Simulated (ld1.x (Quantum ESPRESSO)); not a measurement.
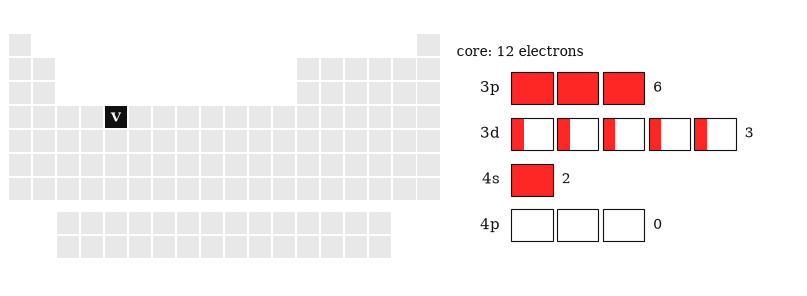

Left, the place of vanadium in the periodic table; right, the valence shells of the reference configuration: a box for each of the 2l + 1 orbitals, shaded by the share of the shell that is filled, with the electron count at the right.

**Run report: V, pseudopotential generation (part 1 of 2)**

System: vanadium (V, Z = 23), core [Ne] 3s2, reference valence 3p6 3d3 4s2 4p0, valence charge 11.
Method: PAW potential, PBEsol, scalar-relativistic, made with ld1.x (Quantum ESPRESSO) 7.5.

### Results in brief

- outcome: generated, but the overlap operator is not positive, so unusable
- ghost test: ghost state below the valence levels: s at -228.3 eV (p not tested) (spherical-Bessel basis up to 400 Ry, 20 bohr box)
- largest excitation error: +58 meV (all-electron minus pseudo) for 3p6 3d2 4s0 4p0, out of 7 test configurations
- lowest eigenvalue of the overlap operator S in a Bessel basis (separate test): -0.73 (p channel); it is negative, so in a basis up to 400 Ry S is not positive definite
- range over which the phases arctan(r u′/u) at the test radius agree within 0.05 rad (a looser test near the poles than one of phase shifts): s: up to about 4.1 Ry; p: up to about 3.3 Ry; d: over the whole range computed
- hardware: 1 CPU thread, shared host
- wall time: 2.1 s

### Notes

The potential has a bound ghost state, so it can't be used as it stands. The p channel couldn't be tested for ghost states or cutoffs, since the overlap operator isn't positive definite there.

### Input file
```
 &input
   title='V', zed=23., rel=1, dft='PBESOL', iswitch=3,
   config='[Ar] 3d3 4s2 4p0',
   nld=3, rlderiv=2.90, eminld=-5.0, emaxld=5.0, deld=0.02
 /
 &inputp
   pseudotype=3, lpaw=.true., tm=.true., lloc=-1, rcloc=1.10,
   nlcc=.true., new_core_ps=.true.,
   which_augfun='BESSEL', rmatch_augfun=1.05,
   file_pseudopw='V.UPF', file_wfcaegen='ae.wfc', file_wfcncgen='nc.wfc', file_beta='beta', file_chi='chi', file_wfcusgen='us.wfc'
 /
6
4S  1  0   2.00   0.00  2.15  2.65  0.0
4S  1  0   0.00   2.95  2.15  2.65  0.0
3P  2  1   6.00   0.00  1.40  1.70  0.0
4P  3  1   0.00   0.00  1.40  1.70  0.0
3D  3  2   3.00   0.00  0.95  1.05  0.0
3D  3  2   0.00   2.40  0.95  1.05  0.0
 &test
   configts(1)='3p6 3d3 4s2 4p0'
 /
```

### Input of the test run
```
 &input
   title='V', zed=23., rel=1, dft='PBESOL', iswitch=2,
   config='[Ar] 3d3 4s2 4p0'
 /
 &test
   file_pseudo='V.UPF', nconf=8,
   configts(1)='3p6 3d3 4s2 4p0',
   configts(2)='3p6 3d3 4s1 4p0',
   configts(3)='3p6 3d3 4s0 4p0',
   configts(4)='3p6 3d2 4s0 4p0',
   configts(5)='3p6 3d2 4s2 4p1',
   configts(6)='3p6 3d3 4s1.5 4p0',
   configts(7)='3p6 3d3 4s0 4p2',
   configts(8)='3p6 3d2 4s2 4p0'
 /
```

Launched with:
```bash
ld1.x < V.in > V.out
```

### The program's output
```
     Program LD1 v.7.5
     --------------------------- All-electron run ----------------------------

     V
     scalar relativistic calculation

     atomic number is 23.00
     dft =PBESOL   lsd =0 sic =0 latt =0  beta=0.20 tr2=1.0E-14
     Exchange-correlation= PBESOL
                           (   1   4  10   8   0   0   0)
     mesh =1181 r(mesh) = 100.93793 a.u. xmin = -7.00 dx = 0.01250
     1 Ry =  13.60569312 eV, c = 137.03599908

     n l     nl                  e(Ry)          e(Ha)          e(eV)
     1 0     1S 1( 2.00)      -393.8337      -196.9169     -5358.3810
     2 0     2S 1( 2.00)       -44.2380       -22.1190      -601.8891
     2 1     2P 1( 6.00)       -36.9544       -18.4772      -502.7899
     3 0     3S 1( 2.00)        -5.1474        -2.5737       -70.0346
     3 1     3P 1( 6.00)        -3.2300        -1.6150       -43.9468
     3 2     3D 1( 3.00)        -0.3810        -0.1905        -5.1837
     4 0     4S 1( 2.00)        -0.3466        -0.1733        -4.7157
     4 1     4P 1( 0.00)        -0.1048        -0.0524        -1.4254

     final scf error:  4.9E-15 reached in  28 iterations

     Etot =   -1895.971570 Ry,    -947.985785 Ha,  -25796.007356 eV

     Ekin =    1913.287696 Ry,     956.643848 Ha,   26031.605244 eV
     Encl =   -4514.877961 Ry,   -2257.438980 Ha,  -61428.044020 eV
     Eh   =     793.754128 Ry,     396.877064 Ha,   10799.575083 eV
     Exc  =     -88.135434 Ry,     -44.067717 Ha,   -1199.143662 eV

     normalization and overlap integrals

     s(1S/1S) =  1.000000  <r> =   0.0665  <r2> =    0.0059  r(max) =   0.0435
     s(2S/2S) =  1.000000  <r> =   0.3085  <r2> =    0.1125  r(max) =   0.2565
     s(2P/2P) =  1.000000  <r> =   0.2743  <r2> =    0.0927  r(max) =   0.2074
     s(3S/3S) =  1.000000  <r> =   0.9493  <r2> =    1.0402  r(max) =   0.8204
     s(3P/3P) =  1.000000  <r> =   1.0173  <r2> =    1.2210  r(max) =   0.8411
     s(3D/3D) =  1.000000  <r> =   1.4493  <r2> =    2.8542  r(max) =   0.8954
     s(4S/4S) =  1.000000  <r> =   3.3373  <r2> =   12.8724  r(max) =   2.7580
     s(4P/4P) =  1.000000  <r> =   4.6680  <r2> =   25.8837  r(max) =   3.6310

     ------------------------ End of All-electron run ------------------------

     --------------------- Generating PAW atomic setup --------------------

      Generating local potential from pseudized AE potential:
      Matching radius rcloc =   1.1000

      Local pseudo, rcloc= 1.094 Estimated cut-off energy=    20.55 Ry

      Computing core charge for nlcc:

       r > 0.50 : true rho core
      Core charge pseudized with two Bessel functions
      Integrated core pseudo-charge :   7.78
      Wfc-us  4S rcutus= 2.623  Estimated cut-off energy=     6.35 Ry
      Wfc-us  4S rcutus= 2.623  Estimated cut-off energy=    13.56 Ry
      Wfc-us  3P rcutus= 1.715  Estimated cut-off energy=    28.75 Ry
      Wfc-us  4P rcutus= 1.715  Estimated cut-off energy=    54.00 Ry
      Wfc-us  3D rcutus= 1.040  Estimated cut-off energy=   103.38 Ry
      Wfc-us  3D rcutus= 1.040  Estimated cut-off energy=   113.67 Ry

     Required augmentation: BESSEL   radius:    1.050000
     Suggested rho cutoff for augmentation:  89.48 Ry

     Estimated PAW energy = -168.042519 Ryd

     The PAW screened D coefficients
     0.68236     0.83104     0.00000     0.00000     0.00000     0.00000
     0.83104     1.18981     0.00000     0.00000     0.00000     0.00000
     0.00000     0.00000    -0.65916     0.66430     0.00000     0.00000
     0.00000     0.00000     0.66430     0.22290     0.00000     0.00000
     0.00000     0.00000     0.00000     0.00000    -1.07226    -0.91786
     0.00000     0.00000     0.00000     0.00000    -0.91786    -0.75192

     The PAW descreened D coefficients (US)
    -0.80800    -0.82124     0.00000     0.00000     0.00000     0.00000
    -0.82124    -0.41278     0.00000     0.00000     0.00000     0.00000
     0.00000     0.00000     5.63278    -0.61691     0.00000     0.00000
     0.00000     0.00000    -0.61691    -0.98613     0.00000     0.00000
     0.00000     0.00000     0.00000     0.00000     0.16566     0.36386
     0.00000     0.00000     0.00000     0.00000     0.36386     0.54549

     ------------------- End of pseudopotential generation -------------------

     --------------------------- All-electron run ----------------------------

     V
     scalar relativistic calculation

     atomic number is 23.00
     dft = SLA  PW   PSX  PSC   lsd =0 sic =0 latt =0  beta=0.20 tr2=1.0E-14
     Exchange-correlation=  SLA  PW   PSX  PSC
                           (   1   4  10   8   0   0   0)
     mesh =1181 r(mesh) = 100.93793 a.u. xmin = -7.00 dx = 0.01250
     1 Ry =  13.60569312 eV, c = 137.03599908

     n l     nl                  e(Ry)          e(Ha)          e(eV)
     1 0     1S 1( 2.00)      -393.8337      -196.9169     -5358.3810
     2 0     2S 1( 2.00)       -44.2380       -22.1190      -601.8891
     2 1     2P 1( 6.00)       -36.9544       -18.4772      -502.7899
     3 0     3S 1( 2.00)        -5.1474        -2.5737       -70.0346
     3 1     3P 1( 6.00)        -3.2300        -1.6150       -43.9468
     3 2     3D 1( 3.00)        -0.3810        -0.1905        -5.1837
     4 0     4S 1( 2.00)        -0.3466        -0.1733        -4.7157
     4 1     4P 1( 0.00)        -0.1048        -0.0524        -1.4254

     final scf error:  4.9E-15 reached in  28 iterations

     Etot =   -1895.971570 Ry,    -947.985785 Ha,  -25796.007356 eV

     Ekin =    1913.287696 Ry,     956.643848 Ha,   26031.605244 eV
     Encl =   -4514.877961 Ry,   -2257.438980 Ha,  -61428.044020 eV
     Eh   =     793.754128 Ry,     396.877064 Ha,   10799.575083 eV
     Exc  =     -88.135434 Ry,     -44.067717 Ha,   -1199.143662 eV

     normalization and overlap integrals

     s(1S/1S) =  1.000000  <r> =   0.0665  <r2> =    0.0059  r(max) =   0.0435
     s(2S/2S) =  1.000000  <r> =   0.3085  <r2> =    0.1125  r(max) =   0.2565
     s(2P/2P) =  1.000000  <r> =   0.2743  <r2> =    0.0927  r(max) =   0.2074
     s(3S/3S) =  1.000000  <r> =   0.9493  <r2> =    1.0402  r(max) =   0.8204
     s(3P/3P) =  1.000000  <r> =   1.0173  <r2> =    1.2210  r(max) =   0.8411
     s(3D/3D) =  1.000000  <r> =   1.4493  <r2> =    2.8542  r(max) =   0.8954
     s(4S/4S) =  1.000000  <r> =   3.3373  <r2> =   12.8724  r(max) =   2.7580
     s(4P/4P) =  1.000000  <r> =   4.6680  <r2> =   25.8837  r(max) =   3.6310

     ------------------------ End of All-electron run ------------------------

     Computing logarithmic derivative in   2.91764
     Computing logarithmic derivative in   2.91764
     Computing the partial wave expansion
     R is outside the sphere for l=    0 j= 0.00
     R is outside the sphere for l=    0 j= 0.00
     R is outside the sphere for l=    1 j= 0.00
     R is outside the sphere for l=    1 j= 0.00
     R is outside the sphere for l=    2 j= 0.00
     R is outside the sphere for l=    2 j= 0.00

     ---------------------- Testing the pseudopotential ----------------------

     V
     scalar relativistic calculation

     atomic number is 23.00   valence charge is 11.00
     dft = SLA  PW   PSX  PSC   lsd =0 sic =0 latt =0  beta=0.20 tr2=1.0E-14
     mesh =1181 r(mesh) = 100.93793 xmin = -7.00 dx = 0.01250

     n l     nl             e AE (Ry)        e PS (Ry)    De AE-PS (Ry)
     2 1     3P   1( 6.00)       -3.23003       -3.23004        0.00000
     3 2     3D   1( 3.00)       -0.38100       -0.38099       -0.00001
     1 0     4S   1( 2.00)       -0.34660       -0.34660        0.00000
     3 1     4P   1( 0.00)       -0.10476       -0.10476       -0.00000

     eps = 7.5E-16  iter =  6

     Etot =   -1895.971570 Ry,    -947.985785 Ha,  -25796.007356 eV
     Etotps =  -168.042486 Ry,     -84.021243 Ha,   -2286.334490 eV

     Ekin =     128.437053 Ry,      64.218526 Ha,    1747.475123 eV
     Encl =    -286.870680 Ry,    -143.435340 Ha,   -3903.074442 eV
     Ehrt =      78.526571 Ry,      39.263285 Ha,    1068.408424 eV
     Ecxc =     -88.135429 Ry,     -44.067714 Ha,   -1199.143594 eV
     (Ecc =     -24.638678 Ry,     -12.319339 Ha,    -335.226293 eV)

     ---------------------- End of pseudopotential test ----------------------
```

### Output of the test run (extracts)
```
     ---------------------- Testing the pseudopotential ----------------------

     V
     scalar relativistic calculation

     atomic number is 23.00   valence charge is 11.00
     dft =SLA  PW   PSX  PSC   lsd =0 sic =0 latt =0  beta=0.20 tr2=1.0E-14
     mesh =1181 r(mesh) = 100.93793 xmin = -7.00 dx = 0.01250

     n l     nl             e AE (Ry)        e PS (Ry)    De AE-PS (Ry)
     2 1     3P   1( 6.00)       -3.23003       -3.23004        0.00000
     3 2     3D   1( 3.00)       -0.38100       -0.38099       -0.00001
     1 0     4S   1( 2.00)       -0.34660       -0.34660        0.00000
     3 1     4P   1( 0.00)       -0.10476       -0.10476       -0.00000

     eps = 7.5E-16  iter =  6

     Etot =   -1895.971570 Ry,    -947.985785 Ha,  -25796.007356 eV
     Etotps =  -168.042486 Ry,     -84.021243 Ha,   -2286.334490 eV

     Ekin =     128.437053 Ry,      64.218526 Ha,    1747.475123 eV
     Encl =    -286.870680 Ry,    -143.435340 Ha,   -3903.074442 eV
     Ehrt =      78.526571 Ry,      39.263285 Ha,    1068.408424 eV
     Ecxc =     -88.135429 Ry,     -44.067714 Ha,   -1199.143594 eV
     (Ecc =     -24.638678 Ry,     -12.319339 Ha,    -335.226293 eV)

     ---------------------- End of pseudopotential test ----------------------

     ---------------------- Testing the pseudopotential ----------------------

     V
     scalar relativistic calculation

     atomic number is 23.00   valence charge is 11.00
     dft =SLA  PW   PSX  PSC   lsd =0 sic =0 latt =0  beta=0.20 tr2=1.0E-14
     mesh =1181 r(mesh) = 100.93793 xmin = -7.00 dx = 0.01250

     n l     nl             e AE (Ry)        e PS (Ry)    De AE-PS (Ry)
     2 1     3P   1( 6.00)       -3.78986       -3.78923       -0.00063
     3 2     3D   1( 3.00)       -0.93007       -0.92962       -0.00045
     1 0     4S   1( 1.00)       -0.80127       -0.80014       -0.00113
     3 1     4P   1( 0.00)       -0.50029       -0.50054        0.00024

     eps = 2.9E-15  iter = 14

     Etot =   -1895.401986 Ry,    -947.700993 Ha,  -25788.257764 eV
     Etotps =  -167.473175 Ry,     -83.736588 Ha,   -2278.588632 eV
     dEtot_ae =       0.569584 Ry
     dEtot_ps =       0.569310 Ry,   Delta E=       0.000274 Ry

     Ekin =     128.116753 Ry,      64.058377 Ha,    1743.117232 eV
     Encl =    -280.518985 Ry,    -140.259492 Ha,   -3816.655222 eV
     Ehrt =      72.740325 Ry,      36.370162 Ha,     989.682534 eV
     Ecxc =     -87.811269 Ry,     -43.905634 Ha,   -1194.733176 eV
     (Ecc =     -24.638678 Ry,     -12.319339 Ha,    -335.226293 eV)

     ---------------------- End of pseudopotential test ----------------------

     ---------------------- Testing the pseudopotential ----------------------

     V
     scalar relativistic calculation

     atomic number is 23.00   valence charge is 11.00
     dft =SLA  PW   PSX  PSC   lsd =0 sic =0 latt =0  beta=0.20 tr2=1.0E-14
     mesh =1181 r(mesh) = 100.93793 xmin = -7.00 dx = 0.01250

     n l     nl             e AE (Ry)        e PS (Ry)    De AE-PS (Ry)
     2 1     3P   1( 6.00)       -4.44263       -4.43982       -0.00281
     3 2     3D   1( 3.00)       -1.56314       -1.56081       -0.00233
     1 0     4S   1( 0.00)       -1.29150       -1.28556       -0.00594  !
     3 1     4P   1( 0.00)       -0.93631       -0.93580       -0.00051

     eps = 6.6E-15  iter = 17

     Etot =   -1894.358087 Ry,    -947.179044 Ha,  -25774.054802 eV
     Etotps =  -166.432064 Ry,     -83.216032 Ha,   -2264.423588 eV
     dEtot_ae =       1.613483 Ry
     dEtot_ps =       1.610422 Ry,   Delta E=       0.003061 Ry

     Ekin =     127.500840 Ry,      63.750420 Ha,    1734.737307 eV
     Encl =    -273.036216 Ry,    -136.518108 Ha,   -3714.846960 eV
     Ehrt =      66.597314 Ry,      33.298657 Ha,     906.102619 eV
     Ecxc =     -87.494003 Ry,     -43.747001 Ha,   -1190.416554 eV
     (Ecc =     -24.638678 Ry,     -12.319339 Ha,    -335.226293 eV)

     ---------------------- End of pseudopotential test ----------------------

     ---------------------- Testing the pseudopotential ----------------------

     V
     scalar relativistic calculation

     atomic number is 23.00   valence charge is 11.00
     dft =SLA  PW   PSX  PSC   lsd =0 sic =0 latt =0  beta=0.20 tr2=1.0E-14
     mesh =1181 r(mesh) = 100.93793 xmin = -7.00 dx = 0.01250

     n l     nl             e AE (Ry)        e PS (Ry)    De AE-PS (Ry)
     2 1     3P   1( 6.00)       -5.67140       -5.67406        0.00265
     3 2     3D   1( 2.00)       -2.71285       -2.71349        0.00065
     1 0     4S   1( 0.00)       -2.01921       -2.01083       -0.00838  !
     3 1     4P   1( 0.00)       -1.58483       -1.58641        0.00158

     eps = 1.6E-15  iter = 14

     Etot =   -1892.237664 Ry,    -946.118832 Ha,  -25745.204971 eV
     Etotps =  -164.312848 Ry,     -82.156424 Ha,   -2235.590182 eV
     dEtot_ae =       3.733906 Ry
     dEtot_ps =       3.729638 Ry,   Delta E=       0.004269 Ry

     Ekin =     126.092262 Ry,      63.046131 Ha,    1715.572620 eV
     Encl =    -259.994703 Ry,    -129.997352 Ha,   -3537.408144 eV
     Ehrt =      56.049066 Ry,      28.024533 Ha,     762.586398 eV
     Ecxc =     -86.459473 Ry,     -43.229736 Ha,   -1176.341056 eV
     (Ecc =     -24.638678 Ry,     -12.319339 Ha,    -335.226293 eV)

     ---------------------- End of pseudopotential test ----------------------

     ---------------------- Testing the pseudopotential ----------------------

     V
     scalar relativistic calculation

     atomic number is 23.00   valence charge is 11.00
     dft =SLA  PW   PSX  PSC   lsd =0 sic =0 latt =0  beta=0.20 tr2=1.0E-14
     mesh =1181 r(mesh) = 100.93793 xmin = -7.00 dx = 0.01250

     n l     nl             e AE (Ry)        e PS (Ry)    De AE-PS (Ry)
     2 1     3P   1( 6.00)       -3.69890       -3.70184        0.00294
     3 2     3D   1( 2.00)       -0.78132       -0.78314        0.00182
     1 0     4S   1( 2.00)       -0.48245       -0.48190       -0.00056
     3 1     4P   1( 1.00)       -0.19014       -0.19009       -0.00006

     eps = 1.0E-14  iter = 27

     Etot =   -1895.545078 Ry,    -947.772539 Ha,  -25790.204636 eV
     Etotps =  -167.615208 Ry,     -83.807604 Ha,   -2280.521083 eV
     dEtot_ae =       0.426492 Ry
     dEtot_ps =       0.427278 Ry,   Delta E=      -0.000785 Ry

     Ekin =     128.259522 Ry,      64.129761 Ha,    1745.059692 eV
     Encl =    -282.509977 Ry,    -141.254989 Ha,   -3843.744055 eV
     Ehrt =      74.254555 Ry,      37.127278 Ha,    1010.284691 eV
     Ecxc =     -87.619308 Ry,     -43.809654 Ha,   -1192.121411 eV
     (Ecc =     -24.638678 Ry,     -12.319339 Ha,    -335.226293 eV)

     ---------------------- End of pseudopotential test ----------------------

     ---------------------- Testing the pseudopotential ----------------------

     V
     scalar relativistic calculation

     atomic number is 23.00   valence charge is 11.00
     dft =SLA  PW   PSX  PSC   lsd =0 sic =0 latt =0  beta=0.20 tr2=1.0E-14
     mesh =1181 r(mesh) = 100.93793 xmin = -7.00 dx = 0.01250

     n l     nl             e AE (Ry)        e PS (Ry)    De AE-PS (Ry)
     2 1     3P   1( 6.00)       -3.49689       -3.49670       -0.00019
     3 2     3D   1( 3.00)       -0.64351       -0.64339       -0.00011
     1 0     4S   1( 1.50)       -0.56748       -0.56715       -0.00032
     3 1     4P   1( 0.00)       -0.29455       -0.29469        0.00014

     eps = 3.7E-15  iter = 14

     Etot =   -1895.743726 Ry,    -947.871863 Ha,  -25792.907379 eV
     Etotps =  -167.814652 Ry,     -83.907326 Ha,   -2283.234652 eV
     dEtot_ae =       0.227844 Ry
     dEtot_ps =       0.227834 Ry,   Delta E=       0.000010 Ry

     Ekin =     128.313310 Ry,      64.156655 Ha,    1745.791519 eV
     Encl =    -283.852550 Ry,    -141.926275 Ha,   -3862.010684 eV
     Ehrt =      75.701057 Ry,      37.850529 Ha,    1029.965352 eV
     Ecxc =     -87.976469 Ry,     -43.988235 Ha,   -1196.980839 eV
     (Ecc =     -24.638678 Ry,     -12.319339 Ha,    -335.226293 eV)

     ---------------------- End of pseudopotential test ----------------------

     ---------------------- Testing the pseudopotential ----------------------

     V
     scalar relativistic calculation

     atomic number is 23.00   valence charge is 11.00
     dft =SLA  PW   PSX  PSC   lsd =0 sic =0 latt =0  beta=0.20 tr2=1.0E-14
     mesh =1181 r(mesh) = 100.93793 xmin = -7.00 dx = 0.01250

     n l     nl             e AE (Ry)        e PS (Ry)    De AE-PS (Ry)
     2 1     3P   1( 6.00)       -3.42904       -3.42768       -0.00136
     3 2     3D   1( 3.00)       -0.56595       -0.56498       -0.00097
     1 0     4S   1( 0.00)       -0.45695       -0.45353       -0.00342
     3 1     4P   1( 2.00)       -0.19409       -0.19410        0.00000

     eps = 3.9E-15  iter = 16

     Etot =   -1895.466027 Ry,    -947.733014 Ha,  -25789.129093 eV
     Etotps =  -167.539649 Ry,     -83.769825 Ha,   -2279.493052 eV
     dEtot_ae =       0.505543 Ry
     dEtot_ps =       0.502836 Ry,   Delta E=       0.002707 Ry

     Ekin =     128.538958 Ry,      64.269479 Ha,    1748.861616 eV
     Encl =    -284.606651 Ry,    -142.303325 Ha,   -3872.270752 eV
     Ehrt =      76.540923 Ry,      38.270461 Ha,    1041.392306 eV
     Ecxc =     -88.012879 Ry,     -44.006439 Ha,   -1197.476220 eV
     (Ecc =     -24.638678 Ry,     -12.319339 Ha,    -335.226293 eV)

     ---------------------- End of pseudopotential test ----------------------

     ---------------------- Testing the pseudopotential ----------------------

     V
     scalar relativistic calculation

     atomic number is 23.00   valence charge is 11.00
     dft =SLA  PW   PSX  PSC   lsd =0 sic =0 latt =0  beta=0.20 tr2=1.0E-14
     mesh =1181 r(mesh) = 100.93793 xmin = -7.00 dx = 0.01250

     n l     nl             e AE (Ry)        e PS (Ry)    De AE-PS (Ry)
     2 1     3P   1( 6.00)       -4.20250       -4.20656        0.00406
     3 2     3D   1( 2.00)       -1.28108       -1.28393        0.00285
     1 0     4S   1( 2.00)       -0.92104       -0.92099       -0.00005
     3 1     4P   1( 0.00)       -0.58508       -0.58554        0.00046

     eps = 5.6E-15  iter = 27

     Etot =   -1895.163386 Ry,    -947.581693 Ha,  -25785.011448 eV
     Etotps =  -167.233400 Ry,     -83.616700 Ha,   -2275.326322 eV
     dEtot_ae =       0.808184 Ry
     dEtot_ps =       0.809085 Ry,   Delta E=      -0.000901 Ry

     Ekin =     127.843895 Ry,      63.921947 Ha,    1739.404802 eV
     Encl =    -276.838028 Ry,    -138.419014 Ha,   -3766.573248 eV
     Ehrt =      69.054501 Ry,      34.527250 Ha,     939.534347 eV
     Ecxc =     -87.293768 Ry,     -43.646884 Ha,   -1187.692223 eV
     (Ecc =     -24.638678 Ry,     -12.319339 Ha,    -335.226293 eV)

     ---------------------- End of pseudopotential test ----------------------
```

(Continued in part 2.)
